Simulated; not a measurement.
**H4OSi: reaction (reductive elimination)**

Aim: the minimum-energy path and barrier of the reaction (reductive elimination). The ends are relaxed first, then joined by a nudged elastic band. Meant to form: O2–H4; to break: Si1–O2, Si1–H4. The start is a guess near the saddle point, from which both ends are pulled out.

Method: RKS PBE0-D4/6-31G*.

## (1) Starting point

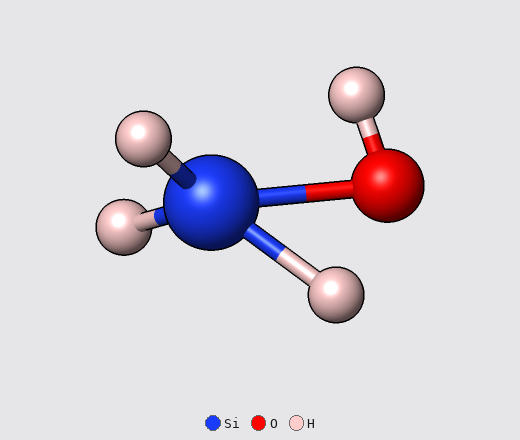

Start, viewed from a free direction; silicon blue, oxygen red, hydrogen pink.

Structure file:

```xyz
6

Si    0.0000    0.0000    0.0000
O     1.0382    0.0000    1.5673
H     0.1287   -0.2814    1.9044
H     1.6290    0.0000    0.3193
H    -0.6877    1.1914   -0.4862
H    -0.6877   -1.1914   -0.4862
```

## (2) A restrained relaxation towards end A

Springs on the bonds that form and break draw the guess towards this end; the thresholds are loose.

Contents of input.yaml:

```yaml
crystal:
  periodic: [false, false, false]
  atoms:
    - { symbol: Si, position_ang: [0.0, 0.0, 0.0] }
    - { symbol: O, position_ang: [1.0382, 0.0, 1.5673] }
    - { symbol: H, position_ang: [0.1287, -0.2814, 1.9044] }
    - { symbol: H, position_ang: [1.629, 0.0, 0.3193] }
    - { symbol: H, position_ang: [-0.6877, 1.1914, -0.4862] }
    - { symbol: H, position_ang: [-0.6877, -1.1914, -0.4862] }
basis:
  gaussian: { orbitals: "6-31G*" }
hamiltonian:
  xc: pbe0
  dispersion: d4
relax:
  f_tol: 0.15
  max_steps: 25
  restrain:
    - { distance: [1, 3], at: 2.21, k: 30.0 }
    - { distance: [0, 1], at: 1.68, k: 30.0 }
    - { distance: [0, 3], at: 1.46, k: 30.0 }
```

Command:

```
dft run input.yaml --threads 1 --pin off --max-ram 2048MiB --backend cpu --events-out ev --progress --plain --runs-dir out
```

Output:

```text
Warning: RAYON_NUM_THREADS=1 ignored (pool sized by the plan → 1); use --threads N
The last accepted step is kept in <dir> (removed where the run ends without a failure and the disk answers)
Engine: dft, x86_64-unknown-linux-gnu
Functional definition: PBE0
  parameter a = 0.25
  parameter kappa = 0.804
  parameter beta = 0.06672455060314922
  exchange = (1 - a)*pbe_x(kappa = kappa, mu = beta*pi^2/3) + a*exact_x
  correlation = pbe_c(beta = beta)
448 factors; integrals over basis functions are off by at most 4.1e-4 eV
mean field evaluation 1: about -9975.1970 eV, gradient 4.6e1 eV
mean field evaluation 2: about -9954.4669 eV, gradient 1.1e2 eV
mean field evaluation 4: about -9979.1859 eV, gradient 3.7e0 eV
mean field evaluation 8: about -9979.2350 eV, gradient 4.8e-2 eV
mean field -9979.23504077 eV, -366.7301235798 hartree, gradient 4.9e-5 eV, S^2 0.000000; 0 other end points of the search recorded, 0 dependent functions left out
the calculation of the forces begins
reference -9979.23506354 eV, -366.7301244167 hartree; 13, 13 occupied and 29, 29 virtual orbitals, 448 factors
relax step   1: F+E_penalty+E_count = -9979.28554235 eV  Δ(F+E_penalty+E_count) = +0.000e0 eV  max|allowed force component| = 5.577e0 eV/Å  E_restraint = 11.51394045 eV  max|allowed force component, restraints' pulls added| = 2.792e1 eV/Å  Δτ_max = 0.0000 Å  (23 SCF iters, accepted)
  distance O 1 - H 3 = 1.3808 Å
  distance Si 0 - O 1 = 1.8800 Å
  distance Si 0 - H 3 = 1.6600 Å
these checks for a lower state are left out or cut short: starts, cluster_reference, orbital_swaps, neighbouring_geometries, increment
448 factors; integrals over basis functions are off by at most 6.0e-4 eV
mean field evaluation 16: about -9981.2129 eV, gradient 6.2e-1 eV
mean field -9981.21695735 eV, -366.8029576708 hartree, gradient 6.9e-5 eV, S^2 0.000000; 0 other end points of the search recorded, 0 dependent functions left out
the calculation of the forces begins
reference -9981.21697953 eV, -366.8029584859 hartree; 13, 13 occupied and 29, 29 virtual orbitals, 448 factors
relax step   2: F+E_penalty+E_count = -9981.26789054 eV  Δ(F+E_penalty+E_count) = -1.982e0 eV  max|allowed force component| = 4.174e0 eV/Å  E_restraint = 4.32284219 eV  max|allowed force component, restraints' pulls added| = 1.723e1 eV/Å  Δτ_max = 0.1992 Å  (27 SCF iters, accepted)
  distance O 1 - H 3 = 1.7122 Å
  distance Si 0 - O 1 = 1.8544 Å
  distance Si 0 - H 3 = 1.5601 Å
these checks for a lower state are left out or cut short: starts, cluster_reference, orbital_swaps, neighbouring_geometries, increment
448 factors; integrals over basis functions are off by at most 6.2e-4 eV
mean field -9982.49759316 eV, -366.8500201689 hartree, gradient 8.5e-6 eV, S^2 0.000000; 0 other end points of the search recorded, 0 dependent functions left out
the calculation of the forces begins
reference -9982.49761484 eV, -366.8500209653 hartree; 13, 13 occupied and 29, 29 virtual orbitals, 448 factors
relax step   3: F+E_penalty+E_count = -9982.54917763 eV  Δ(F+E_penalty+E_count) = -1.281e0 eV  max|allowed force component| = 3.216e0 eV/Å  E_restraint = 0.90109335 eV  max|allowed force component, restraints' pulls added| = 7.878e0 eV/Å  Δτ_max = 0.1984 Å  (25 SCF iters, accepted)
  distance O 1 - H 3 = 1.9964 Å
  distance Si 0 - O 1 = 1.7867 Å
  distance Si 0 - H 3 = 1.5154 Å
these checks for a lower state are left out or cut short: starts, cluster_reference, orbital_swaps, neighbouring_geometries, increment
448 factors; integrals over basis functions are off by at most 5.2e-4 eV
mean field evaluation 32: about -9983.6119 eV, gradient 5.4e-4 eV
mean field -9983.61189887 eV, -366.8909701484 hartree, gradient 8.7e-6 eV, S^2 0.000000; 0 other end points of the search recorded, 0 dependent functions left out
the calculation of the forces begins
reference -9983.61192033 eV, -366.8909709370 hartree; 13, 13 occupied and 29, 29 virtual orbitals, 448 factors
relax step   4: F+E_penalty+E_count = -9983.66450205 eV  Δ(F+E_penalty+E_count) = -1.115e0 eV  max|allowed force component| = 1.750e0 eV/Å  E_restraint = 0.01977429 eV  max|allowed force component, restraints' pulls added| = 2.028e0 eV/Å  Δτ_max = 0.1948 Å  (24 SCF iters, accepted)
  distance O 1 - H 3 = 2.2008 Å
  distance Si 0 - O 1 = 1.6986 Å
  distance Si 0 - H 3 = 1.4898 Å
these checks for a lower state are left out or cut short: starts, cluster_reference, orbital_swaps, neighbouring_geometries, increment
448 factors; integrals over basis functions are off by at most 4.6e-4 eV
mean field -9983.91150998 eV, -366.9019806534 hartree, gradient 2.4e-5 eV, S^2 0.000000; 0 other end points of the search recorded, 0 dependent functions left out
the calculation of the forces begins
reference -9983.91153180 eV, -366.9019814554 hartree; 13, 13 occupied and 29, 29 virtual orbitals, 448 factors
relax step   5: F+E_penalty+E_count = -9983.96438444 eV  Δ(F+E_penalty+E_count) = -2.999e-1 eV  max|allowed force component| = 2.216e0 eV/Å  E_restraint = 0.04150260 eV  max|allowed force component, restraints' pulls added| = 1.469e0 eV/Å  Δτ_max = 0.1484 Å  (24 SCF iters, accepted)
  distance O 1 - H 3 = 2.2606 Å
  distance Si 0 - O 1 = 1.6662 Å
  distance Si 0 - H 3 = 1.4642 Å
these checks for a lower state are left out or cut short: starts, cluster_reference, orbital_swaps, neighbouring_geometries, increment
448 factors; integrals over basis functions are off by at most 4.6e-4 eV
mean field -9983.96198683 eV, -366.9038356433 hartree, gradient 8.2e-6 eV, S^2 0.000000; 0 other end points of the search recorded, 0 dependent functions left out
the calculation of the forces begins
reference -9983.96200862 eV, -366.9038364442 hartree; 13, 13 occupied and 29, 29 virtual orbitals, 448 factors
relax step   6: F+E_penalty+E_count = -9984.01483234 eV  Δ(F+E_penalty+E_count) = -5.045e-2 eV  max|allowed force component| = 1.090e0 eV/Å  E_restraint = 0.03280911 eV  max|allowed force component, restraints' pulls added| = 5.225e-1 eV/Å  Δτ_max = 0.0716 Å  (25 SCF iters, accepted)
  distance O 1 - H 3 = 2.2533 Å
  distance Si 0 - O 1 = 1.6644 Å
  distance Si 0 - H 3 = 1.4516 Å
these checks for a lower state are left out or cut short: starts, cluster_reference, orbital_swaps, neighbouring_geometries, increment
448 factors; integrals over basis functions are off by at most 4.6e-4 eV
mean field -9983.97686185 eV, -366.9043822905 hartree, gradient 7.6e-5 eV, S^2 0.000000; 0 other end points of the search recorded, 0 dependent functions left out
the calculation of the forces begins
reference -9983.97688382 eV, -366.9043830977 hartree; 13, 13 occupied and 29, 29 virtual orbitals, 448 factors
relax step   7: F+E_penalty+E_count = -9984.02964281 eV  Δ(F+E_penalty+E_count) = -1.481e-2 eV  max|allowed force component| = 9.859e-1 eV/Å  E_restraint = 0.02616615 eV  max|allowed force component, restraints' pulls added| = 1.183e-1 eV/Å  Δτ_max = 0.0838 Å  (22 SCF iters, accepted)
  distance O 1 - H 3 = 2.2478 Å
  distance Si 0 - O 1 = 1.6629 Å
  distance Si 0 - H 3 = 1.4551 Å
448 factors; integrals over basis functions are off by at most 4.6e-4 eV
mean field evaluation 64: about -9983.9769 eV, gradient 4.9e-4 eV
mean field -9983.97686185 eV, -366.9043822905 hartree, gradient 7.6e-5 eV, S^2 0.000000; 1 other end points of the search recorded, 0 dependent functions left out
the calculation of the forces begins
reference -9983.97688382 eV, -366.9043830977 hartree; 13, 13 occupied and 29, 29 virtual orbitals, 448 factors
Total energy: -9984.02966478 eV, -366.9063227622 hartree
Atom 0 at     0.230031    -0.015439     0.047494 Å, force     0.385909    -0.064146     0.411937 eV/Å
Atom 1 at     0.642714    -0.105679     1.655891 Å, force    -0.647104    -0.022093     0.479297 eV/Å
Atom 2 at    -0.058125    -0.186160     2.313081 Å, force    -0.040030     0.007005    -0.004795 eV/Å
Atom 3 at     1.625592     0.045619    -0.359975 Å, force     0.368242     0.062871    -0.985894 eV/Å
Atom 4 at    -0.537701     1.200408    -0.358816 Å, force    -0.041654    -0.047971     0.067248 eV/Å
Atom 5 at    -0.482012    -1.220149    -0.479075 Å, force    -0.025364     0.064334     0.032207 eV/Å
Dipole moment:    -0.357529    -0.018360     0.060357 e Å
```

It took 9.6 s on 1 thread of Intel Xeon Platinum 8259CL at 2.50GHz (Skylake/Cascade Lake), shared host; peak memory 0.12 GiB.

The steps of the relaxation:

```csv
step,energy from step 1 (eV),largest force component (eV/Å)
1,0.0000,5.5772
2,-1.9823,4.1739
3,-3.2636,3.2162
4,-4.3790,1.7496
5,-4.6788,2.2158
6,-4.7293,1.0899
7,-4.7441,0.9859
```

Step 1 is the start. Energies and forces in the table leave out the springs, which the log lists apart; the run stops on the force with the springs' pull added.

After: Bond lengths: Si1–O2 1.663 Å, O2–H3 0.964 Å, Si1–H4 1.455 Å, Si1–H5 1.494 Å, Si1–H6 1.495 Å. Angles: Si1–O2–H3 118.9°, O2–Si1–H4 92.0°, O2–Si1–H5 115.8°, O2–Si1–H6 114.5°, H4–Si1–H5 112.5°, H4–Si1–H6 113.1°, H5–Si1–H6 108.4°.

## (3) End point A

It starts where the restrained run ended.

Contents of input.yaml:

```yaml
crystal:
  periodic: [false, false, false]
  atoms:
    - { symbol: Si, position_ang: [0.230031, -0.015439, 0.047494] }
    - { symbol: O, position_ang: [0.642714, -0.105679, 1.655891] }
    - { symbol: H, position_ang: [-0.058125, -0.18616, 2.313081] }
    - { symbol: H, position_ang: [1.625592, 0.045619, -0.359975] }
    - { symbol: H, position_ang: [-0.537701, 1.200408, -0.358816] }
    - { symbol: H, position_ang: [-0.482012, -1.220149, -0.479075] }
basis:
  gaussian: { orbitals: "6-31G*" }
hamiltonian:
  xc: pbe0
  dispersion: d4
relax:
  f_tol: 0.03
  max_steps: 50
```

Command:

```
dft run input.yaml --threads 1 --pin off --max-ram 2048MiB --backend cpu --events-out ev --progress --plain --runs-dir out
```

Output:

```text
Warning: RAYON_NUM_THREADS=1 ignored (pool sized by the plan → 1); use --threads N
[... 8 set-up lines as earlier in the session ...]
445 factors; integrals over basis functions are off by at most 7.2e-4 eV
mean field evaluation 1: about -9980.5200 eV, gradient 4.5e1 eV
mean field evaluation 2: about -9974.0307 eV, gradient 7.4e1 eV
mean field evaluation 4: about -9983.9730 eV, gradient 8.4e-1 eV
mean field evaluation 8: about -9983.9769 eV, gradient 3.4e-3 eV
mean field -9983.97685996 eV, -366.9043822208 hartree, gradient 1.1e-5 eV, S^2 0.000000; 0 other end points of the search recorded, 0 dependent functions left out
the calculation of the forces begins
reference -9983.97688212 eV, -366.9043830354 hartree; 13, 13 occupied and 29, 29 virtual orbitals, 445 factors
relax step   1: F+E_penalty+E_count = -9984.02964091 eV  Δ(F+E_penalty+E_count) = +0.000e0 eV  max|allowed force component| = 9.859e-1 eV/Å  Δτ_max = 0.0000 Å  (21 SCF iters, accepted)
these checks for a lower state are left out or cut short: starts, cluster_reference, orbital_swaps, neighbouring_geometries, increment
445 factors; integrals over basis functions are off by at most 7.2e-4 eV
mean field evaluation 16: about -9984.1221 eV, gradient 6.6e-2 eV
mean field -9984.12214665 eV, -366.9097214083 hartree, gradient 8.4e-5 eV, S^2 0.000000; 0 other end points of the search recorded, 0 dependent functions left out
the calculation of the forces begins
reference -9984.12216872 eV, -366.9097222195 hartree; 13, 13 occupied and 29, 29 virtual orbitals, 445 factors
relax step   2: F+E_penalty+E_count = -9984.17503583 eV  Δ(F+E_penalty+E_count) = -1.454e-1 eV  max|allowed force component| = 3.337e-1 eV/Å  Δτ_max = 0.1830 Å  (22 SCF iters, accepted)
these checks for a lower state are left out or cut short: starts, cluster_reference, orbital_swaps, neighbouring_geometries, increment
445 factors; integrals over basis functions are off by at most 7.0e-4 eV
mean field -9984.13208349 eV, -366.9100865804 hartree, gradient 7.2e-5 eV, S^2 0.000000; 0 other end points of the search recorded, 0 dependent functions left out
the calculation of the forces begins
reference -9984.13210556 eV, -366.9100873916 hartree; 13, 13 occupied and 29, 29 virtual orbitals, 445 factors
relax step   3: F+E_penalty+E_count = -9984.18498759 eV  Δ(F+E_penalty+E_count) = -9.952e-3 eV  max|allowed force component| = 1.856e-1 eV/Å  Δτ_max = 0.0338 Å  (22 SCF iters, accepted)
these checks for a lower state are left out or cut short: starts, cluster_reference, orbital_swaps, neighbouring_geometries, increment
445 factors; integrals over basis functions are off by at most 6.9e-4 eV
mean field -9984.13489519 eV, -366.9101899087 hartree, gradient 7.4e-5 eV, S^2 0.000000; 0 other end points of the search recorded, 0 dependent functions left out
the calculation of the forces begins
reference -9984.13491719 eV, -366.9101907171 hartree; 13, 13 occupied and 29, 29 virtual orbitals, 445 factors
relax step   4: F+E_penalty+E_count = -9984.18783498 eV  Δ(F+E_penalty+E_count) = -2.847e-3 eV  max|allowed force component| = 6.616e-2 eV/Å  Δτ_max = 0.0355 Å  (22 SCF iters, accepted)
these checks for a lower state are left out or cut short: starts, cluster_reference, orbital_swaps, neighbouring_geometries, increment
445 factors; integrals over basis functions are off by at most 6.9e-4 eV
mean field evaluation 32: about -9984.1353 eV, gradient 1.3e-4 eV
mean field -9984.13531637 eV, -366.9102053866 hartree, gradient 9.5e-6 eV, S^2 0.000000; 0 other end points of the search recorded, 0 dependent functions left out
the calculation of the forces begins
reference -9984.13533836 eV, -366.9102061949 hartree; 13, 13 occupied and 29, 29 virtual orbitals, 445 factors
relax step   5: F+E_penalty+E_count = -9984.18825840 eV  Δ(F+E_penalty+E_count) = -4.234e-4 eV  max|allowed force component| = 2.398e-2 eV/Å  Δτ_max = 0.0044 Å  (20 SCF iters, accepted)
445 factors; integrals over basis functions are off by at most 6.9e-4 eV
mean field -9984.13531637 eV, -366.9102053866 hartree, gradient 9.5e-6 eV, S^2 0.000000; 1 other end points of the search recorded, 0 dependent functions left out
the calculation of the forces begins
reference -9984.13533836 eV, -366.9102061949 hartree; 13, 13 occupied and 29, 29 virtual orbitals, 445 factors
Total energy: -9984.18828040 eV, -366.9121517788 hartree
Atom 0 at     0.300981    -0.021141     0.086185 Å, force     0.002072     0.001403    -0.023981 eV/Å
Atom 1 at     0.601518    -0.113527     1.718107 Å, force     0.004551    -0.000602     0.007921 eV/Å
Atom 2 at    -0.173560    -0.171791     2.287381 Å, force    -0.005443    -0.000069     0.004348 eV/Å
Atom 3 at     1.629242     0.055020    -0.569379 Å, force     0.002681     0.000007     0.001944 eV/Å
Atom 4 at    -0.501152     1.184770    -0.278169 Å, force    -0.002110     0.003962     0.005301 eV/Å
Atom 5 at    -0.436530    -1.214731    -0.425524 Å, force    -0.001751    -0.004701     0.004466 eV/Å
Dipole moment:    -0.307360    -0.012640     0.057224 e Å
```

It took 7.1 s on 1 thread of Intel Xeon Platinum 8259CL at 2.50GHz (Skylake/Cascade Lake), shared host; peak memory 0.12 GiB.

Relaxation path:

```csv
step,energy from step 1 (eV),largest force component (eV/Å)
1,0.0000,0.9859
2,-0.1454,0.3337
3,-0.1553,0.1856
4,-0.1582,0.0662
5,-0.1586,0.0240
```

Step 1 is the start.

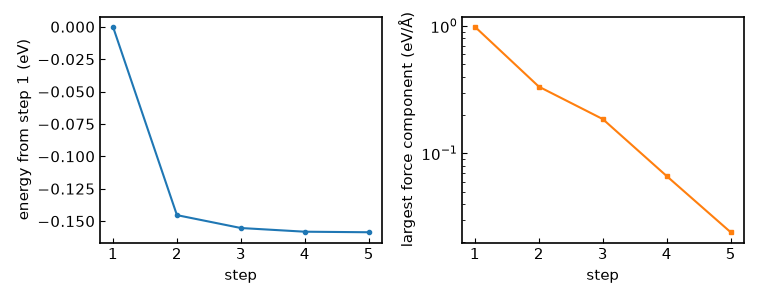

Energy and largest force along the relaxation.

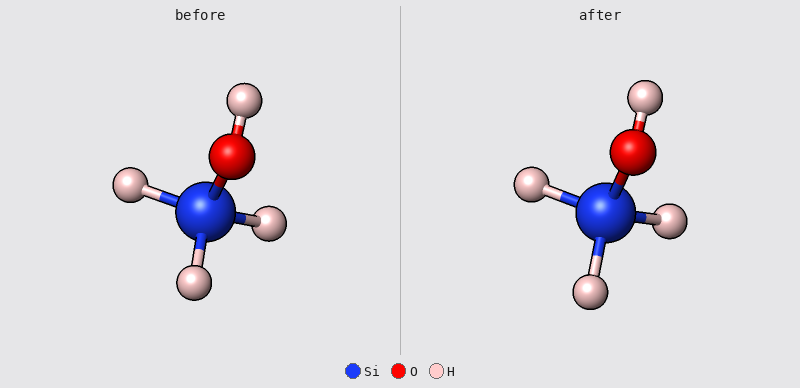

The structure before (left) and after (right), drawn at the same scale.

After: Bond lengths: Si1–O2 1.662 Å, O2–H3 0.963 Å, Si1–H4 1.483 Å, Si1–H5 1.493 Å, Si1–H6 1.493 Å. Angles: Si1–O2–H3 116.0°, O2–Si1–H4 106.0°, O2–Si1–H5 112.4°, O2–Si1–H6 112.4°, H4–Si1–H5 109.4°, H4–Si1–H6 109.4°, H5–Si1–H6 107.2°.

## (4) A restrained relaxation towards end B

Springs on the bonds that form and break draw the guess towards this end; the thresholds are loose.

Contents of input.yaml:

```yaml
crystal:
  periodic: [false, false, false]
  atoms:
    - { symbol: Si, position_ang: [0.0, 0.0, 0.0] }
    - { symbol: O, position_ang: [1.0382, 0.0, 1.5673] }
    - { symbol: H, position_ang: [0.1287, -0.2814, 1.9044] }
    - { symbol: H, position_ang: [1.629, 0.0, 0.3193] }
    - { symbol: H, position_ang: [-0.6877, 1.1914, -0.4862] }
    - { symbol: H, position_ang: [-0.6877, -1.1914, -0.4862] }
basis:
  gaussian: { orbitals: "6-31G*" }
hamiltonian:
  xc: pbe0
  dispersion: d4
relax:
  f_tol: 0.15
  max_steps: 25
  restrain:
    - { distance: [1, 3], at: 1.01, k: 30.0 }
    - { distance: [0, 1], at: 2.88, k: 30.0 }
    - { distance: [0, 3], at: 2.66, k: 30.0 }
output:
  orbitals: {}
```

Command:

```
dft run input.yaml --threads 1 --pin off --max-ram 2048MiB --backend cpu --events-out ev --progress --plain --runs-dir out
```

Output (excerpt; [...] marks lines left out):

```text
Warning: RAYON_NUM_THREADS=1 ignored (pool sized by the plan → 1); use --threads N
[...]
[... 1 set-up line as earlier in the session ...]
[...]
448 factors; integrals over basis functions are off by at most 4.1e-4 eV
[...]
mean field -9979.23504077 eV, -366.7301235798 hartree, gradient 4.9e-5 eV, S^2 0.000000; 0 other end points of the search recorded, 0 dependent functions left out
[...]
reference -9979.23506354 eV, -366.7301244167 hartree; 13, 13 occupied and 29, 29 virtual orbitals, 448 factors
[...]
Atom 1 at     1.142387     0.188789     1.656063 Å, force     0.146749    -0.321445    -1.192252 eV/Å
Atom 2 at     0.792937    -0.637481     2.022778 Å, force     0.035457     0.051055    -0.022126 eV/Å
Atom 3 at     1.780307    -0.106092     0.963768 Å, force    -0.324806     0.222844     0.725915 eV/Å
Atom 4 at    -1.122593     1.182688    -0.647657 Å, force     0.037380     0.001353    -0.021985 eV/Å
Atom 5 at    -1.053705    -0.972642    -0.273052 Å, force     0.013184    -0.014746    -0.014940 eV/Å
Dipole moment:     0.100422    -0.367312     0.148493 e Å
```

It took 16 s on 1 thread of Intel Xeon Platinum 8259CL at 2.50GHz (Skylake/Cascade Lake), shared host; peak memory 0.12 GiB.

The steps of the relaxation:

```csv
step,energy from step 1 (eV),largest force component (eV/Å)
1,0.0000,5.5772
2,1.3047,6.8695
3,2.3760,6.3449
4,1.8127,4.9510
5,0.2474,4.1434
6,-0.9138,1.7763
7,-1.5855,1.6026
8,-1.8720,1.3633
9,-1.9745,1.1962
10x,-1.9538,1.2166
11,-1.9805,0.9938
12,-1.9824,1.1923
```

Step 1 is the start. 1 step was tried and not accepted (10; marked x where the table lists them). Energies and forces in the table leave out the springs, which the log lists apart; the run stops on the force with the springs' pull added.

After: Bond lengths: O2–H3 0.969 Å, O2–H4 0.986 Å, Si1–H5 1.525 Å, Si1–H6 1.531 Å. Angles: H3–O2–H4 104.1°, H5–Si1–H6 91.5°.

Pairs that crossed the distance rule for bonds on the way: came closer O2–H4; moved apart Si1–O2, Si1–H4.

(Part 1 of 3 ends here.)
